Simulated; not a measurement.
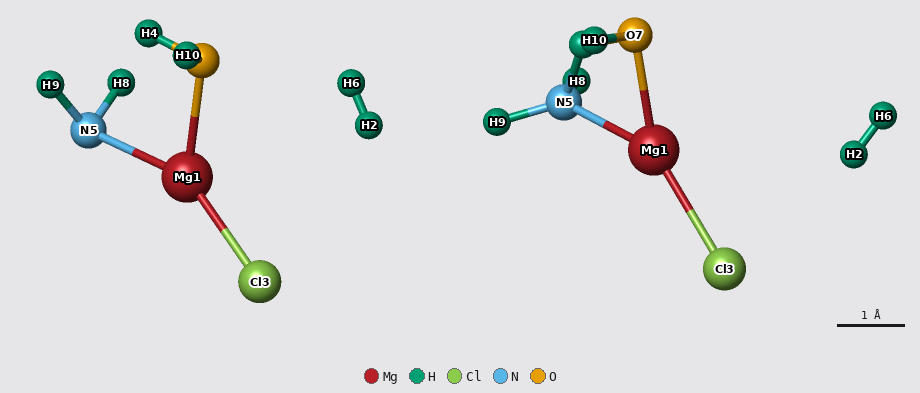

Two geometries of MgNH₆OCl, drawn at one scale. One is the start of a relaxation, the other its converged end. The picture is a ball-and-stick view, seen at a tilt.

Computed with RKS r2SCAN-D4/STO-3G. (no spin polarisation; force threshold 0.03 eV/Å; at most 50 steps)

Which geometry has the lower energy?

The right one is the relaxed one. The run was meant to prepare an end point of a later path (reaction) calculation, from a guessed geometry; whether the relaxed structure still is that end point isn't judged here. The energy falls by 34.8 kcal/mol in 22 accepted moves (24 points after the start). The largest force component goes from 1.8 to 0.008 eV/Å. The line search rejected the trial steps at points 14, 18 of the run, counted from 0. The forces were under the threshold at step 19 (counted from 0), but the run went on from there. H6 moves most after the best rigid fit: 1.18 Å. By element the largest moves are H 1.18 Å, N 0.60 Å, O 0.59 Å, Mg 0.54 Å, Cl 0.26 Å. Among the contacts that change: H4–N5 2.319 → 1.271 Å, H4–O7 1.009 → 1.258 Å, Mg1–N5 2.045 → 1.945 Å, Mg1–O7 1.934 → 1.865 Å. New bonds form, among them: H4–N5 (2.32 → 1.27 Å). Bond angles that change, for instance: Cl3–Mg1–O7 115.5° → 141.7°, Mg1–O7–H4 95.0° → 73.7°, Mg1–N5–H8 104.2° → 124.5°. Cost: 98 s on 1 thread of Intel(R) Xeon(R) Processor @ 2.70GHz (shared host), peak memory 0.17 GiB.

Limits of the set-up: the start holds two separate molecules, 2.3 Å apart at their closest, whose relative position is a soft coordinate; STO-3G is a minimal basis, so the numbers are rough.
